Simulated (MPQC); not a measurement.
# [HO2]− (SMILES [O-]O) at 3 levels

We compute a comparison of 3 runs (HF/def2-SVP, B3LYP/6-31G*, B3LYP/def2-TZVP) of [HO2]−. 

The calculation is run with MPQC 2.3.1.

1 further run of the same task is left out (set aside as unsound or not needed).

**1. The system as given**

The species is [HO2]− (3 atoms), meant as a singlet with charge -1. As SMILES, `[O-]O`. The shape is that of a GFN2-xTB optimisation.

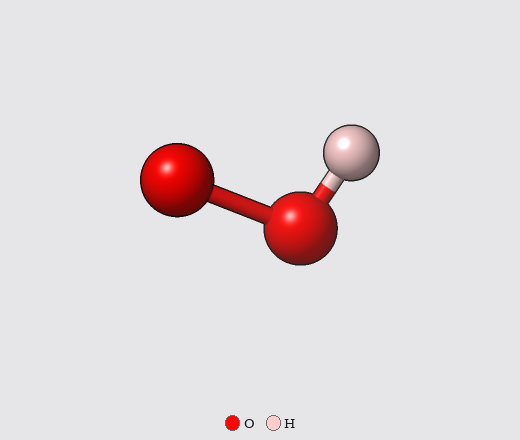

Viewed from a chosen angle; oxygen red, hydrogen pink.

**2. Energy and gradient at HF/def2-SVP (run 1)**

File mol.in:

```
% HO2
molecule<Molecule>: (
    symmetry = c1
    unit = angstrom
    { atoms geometry } = {
        O  [ -0.355040 1.013280 -0.080710 ]
        O  [ -0.244450 -0.436620 -0.180910 ]
        H  [ 0.599490 -0.576670 0.261620 ]
    }
)
basis<GaussianBasisSet>: (
    name = "def2-SVP"
    molecule = $:molecule
    basisdir = "."
    puream = yes
)
mpqc: (
    checkpoint = no
    savestate = no
    restart = no
    do_energy = yes
    do_gradient = yes
    optimize = no
    mole<CLHF>: (
        molecule = $:molecule
        basis = $:basis
        total_charge = -1
        memory = 1000000000
        print_evals = yes
        print_npa = yes
        maxiter = 120
        value_accuracy = 1e-08
        guess_wavefunction<CLHF>: (
            molecule = $:molecule
            total_charge = -1
            memory = 1000000000
            value_accuracy = 1e-3
            basis<GaussianBasisSet>: (
                name = "3-21G"
                molecule = $:molecule
            )
        )
    )
)
```

The basis set def2-SVP is read from a file made from the Basis Set Exchange's data (not shown).

On the command line:

```bash
$ mpqc mol.in > mol.out
```

Log:

```text
MPQC: Massively Parallel Quantum Chemistry
[...]
      CLSCF::init: total charge = -1
[...]
      nbasis = 20
[...]
      iter     1 energy = -146.9052027641 delta = 2.84016e-01
[...]
  LUMO is    10   A =   0.430010
  total scf energy = -150.0066206503
[...]
Value of the MolecularEnergy: -150.0066206503
  Gradient of the MolecularEnergy:
      1    0.0020463694
      2   -0.0048876239
      3    0.0005704705
      4   -0.0221462449
      5    0.0053479351
      6   -0.0114277979
      7    0.0200998755
      8   -0.0004603113
      9    0.0108573274
  Function Parameters:
    value_accuracy    = 6.001071e-09 (1.000000e-08) (computed)
[...]
      symmetry = c1
[...]
```

It took 0.24 s on 1 thread of Arm Neoverse V2, shared host.

**3. Energy and gradient at B3LYP/6-31G(d) (spherical functions) (run 2)**

File input.in:

```
molecule<Molecule>: (
   symmetry = c1
   unit = angstrom
   { atoms geometry } = {
      O  [ -0.355040       1.013280      -0.080710 ]
      O  [ -0.244450      -0.436620      -0.180910 ]
      H  [ 0.599490      -0.576670       0.261620 ]
   }
)
basis<GaussianBasisSet>: (
   name = "6-31G*"
   molecule = $:molecule
   basisdir = "."
   puream = yes
)
mpqc: (
   checkpoint = no
   savestate = no
   restart = no
   do_energy = yes
   do_gradient = yes
   optimize = no
   mole<CLKS>: (
      molecule = $:molecule
      basis = $:basis
      total_charge = -1
      memory = 1000000000
      print_evals = yes
      print_npa = yes
      maxiter = 120
      value_accuracy = 1e-08
      functional<StdDenFunctional>: ( name = "B3LYP" )
      integrator<RadialAngularIntegrator>: ( grid = xfine )
      guess_wavefunction<CLHF>: (
         molecule = $:molecule
         total_charge = -1
         memory = 1000000000
         value_accuracy = 1e-3
         basis<GaussianBasisSet>: (
            name = "STO-2G"
            molecule = $:molecule
         )
      )
   )
)
```

The basis set 6-31G* is read from a file made from the Basis Set Exchange's data (not shown).

On the command line:

```bash
$ mpqc input.in > input.out
```

Log:

```text
MPQC: Massively Parallel Quantum Chemistry
[...]
      CLSCF::init: total charge = -1
[...]
      nbasis = 11
[...]
      iter     1 energy = -142.6141029124 delta = 6.93005e-01
[...]
  Integrated electron density error = -0.000294092957
  iter     1 energy = -150.4416972882 delta = 2.07916e-01
  Integrated electron density error = -0.000094538212
  iter     2 energy = -150.6285754324 delta = 8.09105e-02
[...]
  Integrated electron density error = 0.000000020150
  iter    10 energy = -150.8806826265 delta = 3.35241e-06
  Integrated electron density error = 0.000000020152
  iter    11 energy = -150.8806826265 delta = 7.14379e-07
  Integrated electron density error = 0.000000020153
  iter    12 energy = -150.8806826265 delta = 4.06072e-08
[...]
  LUMO is    10   A =   0.333731
  total scf energy = -150.8806826265
[...]
  Integrated electron density error = 0.000000019757
  Total Gradient:
[...]
Value of the MolecularEnergy: -150.8806826265
  Gradient of the MolecularEnergy:
      1    0.0029964864
      2   -0.0311367233
      3   -0.0018146546
      4    0.0056011309
      5    0.0286427483
      6    0.0062052415
      7   -0.0085976173
      8    0.0024939750
      9   -0.0043905869
  Closed Shell Kohn-Sham (CLKS) Parameters:
    Function Parameters:
[...]
        symmetry = c1
[...]
```

It took 2.9 s on 1 thread of Arm Neoverse V2, shared host.

**4. Energy and gradient at B3LYP/def2-TZVP (run 3)**

File job.in:

```
% emacs should use -*- KeyVal -*- mode
molecule<Molecule>: (
    symmetry = c1
    unit = angstrom
    { atoms geometry } = {
        O  [ -0.355040       1.013280      -0.080710 ]
        O  [ -0.244450      -0.436620      -0.180910 ]
        H  [ 0.599490      -0.576670       0.261620 ]
    }
)
basis<GaussianBasisSet>: (
    name = "def2-TZVP"
    molecule = $:molecule
    basisdir = "."
    puream = yes
)
mpqc: (
    checkpoint = no
    savestate = no
    restart = no
    do_energy = yes
    do_gradient = yes
    optimize = no
    mole<CLKS>: (
        molecule = $:molecule
        basis = $:basis
        total_charge = -1
        memory = 1000000000
        print_evals = yes
        print_npa = yes
        maxiter = 120
        value_accuracy = 1e-08
        functional<StdDenFunctional>: ( name = "B3LYP" )
        integrator<RadialAngularIntegrator>: ( grid = xfine )
        guess_wavefunction<CLHF>: (
            molecule = $:molecule
            total_charge = -1
            memory = 1000000000
            value_accuracy = 1e-3
            basis<GaussianBasisSet>: (
                name = "STO-3G"
                molecule = $:molecule
            )
        )
    )
)
```

The basis set def2-TZVP is read from a file made from the Basis Set Exchange's data (not shown).

On the command line:

```bash
$ mpqc job.in > job.out
```

Log:

```text
MPQC: Massively Parallel Quantum Chemistry
[...]
      CLSCF::init: total charge = -1
[...]
      nbasis = 11
[...]
      iter     1 energy = -147.1145817853 delta = 6.91481e-01
[...]
  Integrated electron density error = -0.000217131734
  iter     1 energy = -150.4524926176 delta = 6.63471e-02
  Integrated electron density error = -0.000041390861
  iter     2 energy = -150.6969367652 delta = 5.18989e-02
[...]
  Integrated electron density error = -0.000000026965
  iter    11 energy = -150.9958997228 delta = 5.10261e-07
  Integrated electron density error = -0.000000026965
  iter    12 energy = -150.9958997229 delta = 6.13465e-07
  Integrated electron density error = -0.000000026965
  iter    13 energy = -150.9958997229 delta = 3.56002e-08
[...]
  LUMO is    10   A =   0.244591
  total scf energy = -150.9958997229
[...]
  Integrated electron density error = -0.000000027852
  Total Gradient:
[...]
Value of the MolecularEnergy: -150.9958997229
  Gradient of the MolecularEnergy:
      1    0.0029899050
      2   -0.0279790746
      3   -0.0014692757
      4   -0.0018774372
      5    0.0263244172
      6    0.0018897685
      7   -0.0011124677
      8    0.0016546574
      9   -0.0004204929
  Closed Shell Kohn-Sham (CLKS) Parameters:
    Function Parameters:
[...]
        symmetry = c1
[...]
```

Run time: 15 s. Hardware: 1 thread of Arm Neoverse V2, shared host; peak memory 0.42 GiB.

**5. All runs side by side**

| run | level | starting guess | integration grid | energy (Eh) | HOMO energy (eV) | LUMO energy (eV) | HOMO–LUMO gap (eV) | wall time |
| --- | --- | --- | --- | --- | --- | --- | --- | --- |
| 1 | HF/def2-SVP | 3-21G | – | -150.006621 | -1.68 | 11.70 | 13.38 | 0.24 s |
| 2 | B3LYP/6-31G* (spherical functions) | STO-2G | xfine | -150.880683 | 4.11 | 9.08 | 4.97 | 2.9 s |
| 3 | B3LYP/def2-TZVP | STO-3G | xfine | -150.995900 | 2.57 | 6.66 | 4.08 | 15 s |

**6. Results**

| quantity | value |
| --- | --- |
| run 3: total energy | -150.99590 Eh |
| run 3: HOMO energy | 2.57 eV |
| run 3: LUMO energy | 6.66 eV |
| run 3: HOMO–LUMO gap (to an unbound level, set by the basis) | 4.08 eV |
| run 3: largest force on an atom | 1.449 eV/Å |

What this shows: The HOMO–LUMO gap runs from 4.08 eV (B3LYP/def2-TZVP) to 13.38 eV (HF/def2-SVP). The two ends differ in method and basis. The empty levels of an anion lie above zero and hang on the basis. In runs 2, 3 the HOMO lies above zero, so the outermost electron may be held by the basis alone. All runs together took 18 s, the longest 15 s.
